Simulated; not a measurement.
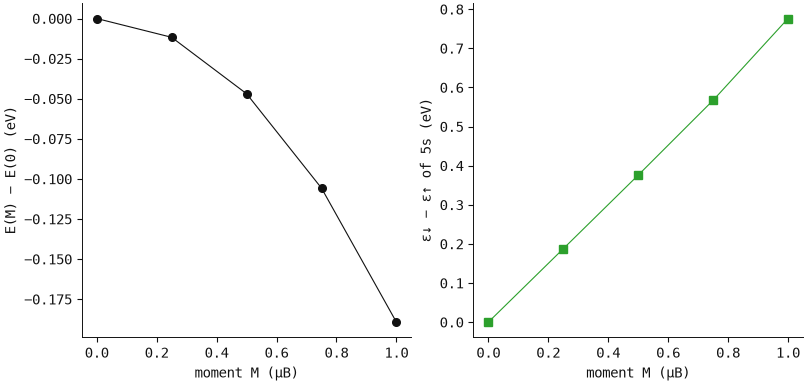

For Ag in [Kr] 4d10 5s1, the spin moment of the 5s shell is fixed at a series of values. Level of theory: scalar-relativistic Kohn-Sham, PBE, spin-polarised, spherical densities, finite nucleus. Computed with the in-house radial solver. The plot shows the energy and the exchange splitting.

Question: What is the spin-polarisation energy, and which exchange integral follows?

Answer: The energy falls with the moment, to −0.189 eV at M = 1 μB, the largest moment run; with one electron or hole in the shell the exact energy would hardly depend on M, so most of the fall is the functional's fractional-spin error. A fit E = −I M²/4 gives an exchange integral I of about 0.76 eV, and the exchange splitting grows nearly in proportion to M, to 0.776 eV (0.78 eV per μB).

Time and hardware: 5 timed runs behind this took 0.27 to 0.29 s of wall time each (median 0.28 s), on one thread (processor not recorded).
